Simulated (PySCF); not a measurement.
## Run report: C4H14BN, geometry relaxation (part 2 of 2)

Continued. System: C4H14BN (B(NMe2Et)H3). Method: PBE0-D3(BJ)/def2-SVP geometry optimisation, gas phase (PySCF 2.14.0). It belongs to a series of runs on one base structure; here: donor: NH3 to NMe2Et.

Geometry of the input (Å):
```
B  0.5013  -0.1752  -1.6293
N  0.3959  -0.0928  0.0066
C  1.4058  -0.9818  0.4595
C  0.7946  1.2787  0.4748
C  -0.8739  -0.5898  0.5235
C  -2.0923  0.3016  0.2258
H  1.5418  -0.9940  1.5802
H  2.4697  -0.6314  0.0724
H  1.2703  -1.9655  0.1790
H  -0.0354  1.9580  0.0949
H  0.6375  1.3138  1.6053
H  1.6999  1.5718  0.1598
H  -1.1072  -1.5345  0.1065
H  -0.8218  -0.6562  1.6683
H  -2.9903  -0.2779  0.5435
H  -2.1369  0.5094  -0.8133
H  -2.0512  1.2733  0.7506
H  1.5351  0.1762  -1.9345
H  -0.3255  0.7103  -2.0223
H  0.0450  -1.1797  -1.9517
```

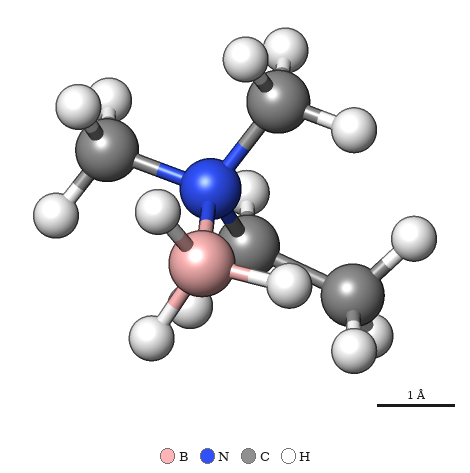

The geometry at step 9 of the log (ball-and-stick view, seen at a tilt).

Trajectory as extended XYZ, continued:
```
20
Properties=species:S:1:pos:R:3:forces:R:3 step=5 energy=-6530.25355
B     0.4365   -0.0918   -1.6238   -0.0007   0.0058  -0.0004
N     0.4113   -0.0766    0.0189    0.0009  -0.0168   0.0081
C     1.4574   -0.9980    0.4929    0.0052   0.0036   0.0025
C     0.7123    1.2808    0.4989    0.0027   0.0049   0.0022
C    -0.8936   -0.5603    0.5522    0.0079   0.0099   0.0052
C    -2.0956    0.2959    0.2220   -0.0042  -0.0039  -0.0039
H     1.4882   -1.0148    1.5949   -0.0018  -0.0004  -0.0020
H     2.4250   -0.6740    0.0926    0.0001   0.0040   0.0025
H     1.2432   -2.0032    0.1112   -0.0030  -0.0104  -0.0060
H    -0.0201    1.9842    0.0894   -0.0086   0.0048   0.0036
H     0.6992    1.3173    1.6009   -0.0075  -0.0007   0.0000
H     1.7036    1.5685    0.1294    0.0084  -0.0013  -0.0045
H    -1.0273   -1.5676    0.1340    0.0079  -0.0039  -0.0064
H    -0.7861   -0.6632    1.6474   -0.0054  -0.0024   0.0010
H    -3.0019   -0.2257    0.5626    0.0023   0.0036   0.0087
H    -2.1759    0.4597   -0.8602   -0.0043  -0.0035  -0.0052
H    -2.0713    1.2723    0.7274    0.0048   0.0046  -0.0075
H     1.5907    0.1855   -1.9295    0.0046   0.0075   0.0027
H    -0.3539    0.7568   -2.0130    0.0041  -0.0020  -0.0021
H     0.1207   -1.2315   -1.9489   -0.0135  -0.0034   0.0017
20
Properties=species:S:1:pos:R:3:forces:R:3 step=6 energy=-6530.25414
B     0.4353   -0.0870   -1.6204    0.0050   0.0124  -0.0298
N     0.4119   -0.0759    0.0201   -0.0030  -0.0098   0.0229
C     1.4568   -0.9992    0.4915    0.0289  -0.0005   0.0188
C     0.7141    1.2803    0.5039   -0.0248  -0.0042   0.0030
C    -0.8929   -0.5595    0.5529   -0.0086   0.0300  -0.0010
C    -2.0963    0.2917    0.2139    0.0074  -0.0124  -0.0063
H     1.4863   -1.0212    1.5936   -0.0093  -0.0012  -0.0035
H     2.4259   -0.6730    0.0963   -0.0051   0.0026  -0.0047
H     1.2441   -2.0029    0.1048   -0.0038  -0.0076  -0.0076
H    -0.0190    1.9851    0.0974    0.0022   0.0010  -0.0011
H     0.6990    1.3131    1.6059    0.0052   0.0001   0.0022
H     1.7054    1.5679    0.1350    0.0157   0.0062  -0.0038
H    -1.0234   -1.5694    0.1402    0.0067  -0.0088  -0.0006
H    -0.7882   -0.6539    1.6491   -0.0034  -0.0097   0.0025
H    -3.0002   -0.2234    0.5703   -0.0028   0.0059   0.0073
H    -2.1831    0.4362   -0.8706   -0.0040  -0.0046   0.0000
H    -2.0678    1.2774    0.7007    0.0000   0.0028  -0.0044
H     1.5902    0.1837   -1.9283    0.0133   0.0128   0.0055
H    -0.3499    0.7675   -2.0071    0.0026  -0.0045  -0.0019
H     0.1143   -1.2236   -1.9496   -0.0221  -0.0104   0.0025
20
Properties=species:S:1:pos:R:3:forces:R:3 step=7 energy=-6530.25477
B     0.4341   -0.0767   -1.6156    0.0158   0.0118  -0.0568
N     0.4130   -0.0742    0.0231   -0.0085   0.0019   0.0392
C     1.4561   -1.0014    0.4903    0.0353  -0.0080   0.0261
C     0.7178    1.2794    0.5139   -0.0435  -0.0158   0.0036
C    -0.8922   -0.5575    0.5547   -0.0150   0.0368  -0.0108
C    -2.0984    0.2823    0.1973    0.0124  -0.0146  -0.0072
H     1.4810   -1.0341    1.5922   -0.0135  -0.0024  -0.0041
H     2.4270   -0.6705    0.1040   -0.0038   0.0016  -0.0109
H     1.2459   -2.0015    0.0926   -0.0013  -0.0013  -0.0054
H    -0.0156    1.9867    0.1125    0.0089   0.0028  -0.0072
H     0.7012    1.3058    1.6160    0.0184  -0.0001   0.0033
H     1.7092    1.5671    0.1458    0.0147   0.0110  -0.0014
H    -1.0159   -1.5731    0.1539    0.0053  -0.0106   0.0071
H    -0.7935   -0.6365    1.6526    0.0004  -0.0137   0.0033
H    -2.9979   -0.2187    0.5834   -0.0074   0.0065   0.0030
H    -2.1967    0.3881   -0.8907   -0.0032  -0.0043   0.0050
H    -2.0632    1.2852    0.6470   -0.0047   0.0015  -0.0012
H     1.5915    0.1820   -1.9249    0.0142   0.0117   0.0091
H    -0.3407    0.7894   -1.9972   -0.0005  -0.0051   0.0010
H     0.0996   -1.2076   -1.9517   -0.0239  -0.0097   0.0043
20
Properties=species:S:1:pos:R:3:forces:R:3 step=8 energy=-6530.25491
B     0.4342   -0.0617   -1.6102    0.0222   0.0058  -0.0595
N     0.4143   -0.0715    0.0282   -0.0111   0.0112   0.0409
C     1.4553   -1.0041    0.4899    0.0269  -0.0079   0.0175
C     0.7224    1.2783    0.5283   -0.0426  -0.0201   0.0023
C    -0.8919   -0.5544    0.5574   -0.0111   0.0262  -0.0180
C    -2.1020    0.2672    0.1730    0.0116  -0.0093  -0.0019
H     1.4719   -1.0522    1.5914   -0.0105  -0.0026  -0.0018
H     2.4285   -0.6665    0.1153   -0.0042  -0.0007  -0.0087
H     1.2488   -1.9987    0.0762    0.0015   0.0046  -0.0015
H    -0.0107    1.9899    0.1337    0.0107   0.0013  -0.0075
H     0.7074    1.2964    1.6306    0.0233  -0.0004   0.0030
H     1.7139    1.5670    0.1605    0.0065   0.0114   0.0000
H    -1.0047   -1.5785    0.1750    0.0019  -0.0077   0.0119
H    -0.8018   -0.6126    1.6574    0.0018  -0.0100   0.0029
H    -2.9962   -0.2121    0.5974   -0.0080   0.0032  -0.0034
H    -2.2149    0.3187   -0.9173   -0.0009  -0.0021   0.0055
H    -2.0607    1.2921    0.5696   -0.0052  -0.0008   0.0009
H     1.5960    0.1802   -1.9183    0.0067   0.0044   0.0091
H    -0.3257    0.8208   -1.9839   -0.0040  -0.0036   0.0036
H     0.0784   -1.1841   -1.9548   -0.0155  -0.0030   0.0045
20
Properties=species:S:1:pos:R:3:forces:R:3 step=9 energy=-6530.25473
B     0.4355   -0.0540   -1.6085    0.0156   0.0013  -0.0317
N     0.4147   -0.0698    0.0317   -0.0065   0.0086   0.0234
C     1.4554   -1.0045    0.4912    0.0053  -0.0042   0.0045
C     0.7235    1.2780    0.5360   -0.0196  -0.0121   0.0006
C    -0.8921   -0.5531    0.5587   -0.0031   0.0083  -0.0137
C    -2.1041    0.2581    0.1593    0.0036  -0.0029   0.0009
H     1.4666   -1.0607    1.5922   -0.0039  -0.0015   0.0002
H     2.4293   -0.6629    0.1222    0.0003   0.0002  -0.0029
H     1.2515   -1.9962    0.0689    0.0023   0.0043   0.0009
H    -0.0099    1.9914    0.1456    0.0040   0.0007  -0.0024
H     0.7133    1.2923    1.6384    0.0145  -0.0009   0.0012
H     1.7141    1.5688    0.1666   -0.0013   0.0065  -0.0011
H    -0.9984   -1.5820    0.1870   -0.0001  -0.0029   0.0086
H    -0.8071   -0.6012    1.6597    0.0012  -0.0020   0.0016
H    -2.9968   -0.2103    0.5991   -0.0035  -0.0008  -0.0046
H    -2.2214    0.2832   -0.9313    0.0009   0.0003   0.0024
H    -2.0621    1.2926    0.5300   -0.0027  -0.0015   0.0016
H     1.6001    0.1800   -1.9135   -0.0007  -0.0022   0.0051
H    -0.3174    0.8363   -1.9776   -0.0023  -0.0012   0.0029
H     0.0677   -1.1719   -1.9563   -0.0039   0.0019   0.0026
20
Properties=species:S:1:pos:R:3:forces:R:3 step=10 energy=-6530.25458
B     0.4381   -0.0511   -1.6085    0.0034  -0.0011   0.0014
N     0.4146   -0.0687    0.0338   -0.0004   0.0008   0.0004
C     1.4558   -1.0033    0.4933   -0.0078   0.0015  -0.0046
C     0.7222    1.2786    0.5393    0.0042  -0.0002  -0.0010
C    -0.8925   -0.5531    0.5588    0.0029  -0.0054  -0.0039
C    -2.1054    0.2530    0.1525   -0.0029   0.0009  -0.0004
H     1.4637   -1.0628    1.5941    0.0016  -0.0002   0.0014
H     2.4298   -0.6594    0.1268    0.0008   0.0005   0.0035
H     1.2542   -1.9938    0.0675    0.0016   0.0020   0.0010
H    -0.0129    1.9919    0.1520   -0.0029  -0.0009   0.0038
H     0.7181    1.2912    1.6418    0.0024  -0.0008   0.0000
H     1.7110    1.5723    0.1668   -0.0053   0.0010  -0.0027
H    -0.9950   -1.5842    0.1920   -0.0013   0.0007   0.0025
H    -0.8103   -0.5976    1.6603    0.0002   0.0046   0.0001
H    -2.9985   -0.2136    0.5937    0.0009  -0.0032  -0.0028
H    -2.2212    0.2704   -0.9384    0.0019   0.0017  -0.0008
H    -2.0661    1.2901    0.5159   -0.0008  -0.0013   0.0018
H     1.6041    0.1800   -1.9097   -0.0037  -0.0051   0.0000
H    -0.3125    0.8417   -1.9762    0.0011   0.0014   0.0006
H     0.0653   -1.1673   -1.9567    0.0041   0.0031  -0.0001
20
Properties=species:S:1:pos:R:3:forces:R:3 step=11 energy=-6530.25468
B     0.4378   -0.0528   -1.6091    0.0046  -0.0008  -0.0016
N     0.4145   -0.0691    0.0331   -0.0012   0.0012   0.0025
C     1.4558   -1.0033    0.4931   -0.0061   0.0011  -0.0035
C     0.7220    1.2786    0.5375    0.0018  -0.0009  -0.0007
C    -0.8925   -0.5534    0.5586    0.0021  -0.0035  -0.0048
C    -2.1050    0.2550    0.1556   -0.0022  -0.0002  -0.0008
H     1.4649   -1.0610    1.5940    0.0009  -0.0004   0.0013
H     2.4296   -0.6603    0.1251    0.0007   0.0005   0.0028
H     1.2535   -1.9945    0.0691    0.0016   0.0020   0.0008
H    -0.0127    1.9916    0.1489   -0.0022  -0.0007   0.0030
H     0.7166    1.2923    1.6401    0.0035  -0.0009   0.0001
H     1.7113    1.5717    0.1658   -0.0047   0.0014  -0.0024
H    -0.9964   -1.5835    0.1894   -0.0010   0.0004   0.0030
H    -0.8090   -0.6003    1.6598    0.0001   0.0037   0.0003
H    -2.9984   -0.2138    0.5936    0.0007  -0.0027  -0.0026
H    -2.2199    0.2782   -0.9352    0.0016   0.0014  -0.0004
H    -2.0657    1.2903    0.5247   -0.0009  -0.0011   0.0015
H     1.6033    0.1804   -1.9107   -0.0031  -0.0046   0.0005
H    -0.3145    0.8382   -1.9777    0.0011   0.0012   0.0008
H     0.0675   -1.1701   -1.9565    0.0028   0.0030   0.0002
20
Properties=species:S:1:pos:R:3:forces:R:3 step=12 energy=-6530.25463
B     0.4395   -0.0523   -1.6090   -0.0001  -0.0006   0.0078
N     0.4144   -0.0686    0.0337    0.0008  -0.0025  -0.0048
C     1.4560   -1.0022    0.4944   -0.0062   0.0023  -0.0026
C     0.7208    1.2792    0.5383    0.0058   0.0028  -0.0004
C    -0.8927   -0.5537    0.5581    0.0028  -0.0047  -0.0005
C    -2.1056    0.2530    0.1534   -0.0025   0.0011  -0.0013
H     1.4638   -1.0604    1.5953    0.0012   0.0000   0.0009
H     2.4298   -0.6582    0.1277    0.0011   0.0010   0.0033
H     1.2550   -1.9932    0.0698    0.0009   0.0002   0.0000
H    -0.0150    1.9916    0.1509   -0.0041  -0.0010   0.0045
H     0.7174    1.2925    1.6408    0.0002  -0.0008  -0.0003
H     1.7091    1.5738    0.1653   -0.0039   0.0002  -0.0030
H    -0.9952   -1.5843    0.1898   -0.0007   0.0000   0.0013
H    -0.8103   -0.5999    1.6595    0.0000   0.0044  -0.0009
H    -2.9991   -0.2172    0.5898    0.0010  -0.0026  -0.0020
H    -2.2189    0.2761   -0.9376    0.0016   0.0015  -0.0016
H    -2.0685    1.2882    0.5227   -0.0007  -0.0010   0.0013
H     1.6054    0.1802   -1.9090   -0.0014  -0.0033  -0.0009
H    -0.3123    0.8390   -1.9780    0.0019   0.0016  -0.0001
H     0.0689   -1.1694   -1.9564    0.0025   0.0015  -0.0007
```

Summary:

```tsv
quantity	value
outcome	converged
total energy	−239.982433 hartree
dipole moment	5.01 D
point group	C1
hardware	1 CPU thread, shared host
wall time	4.6 min
peak memory	0.63 GiB
```

Hardware: one thread of AMD EPYC. The machine was shared with other jobs.
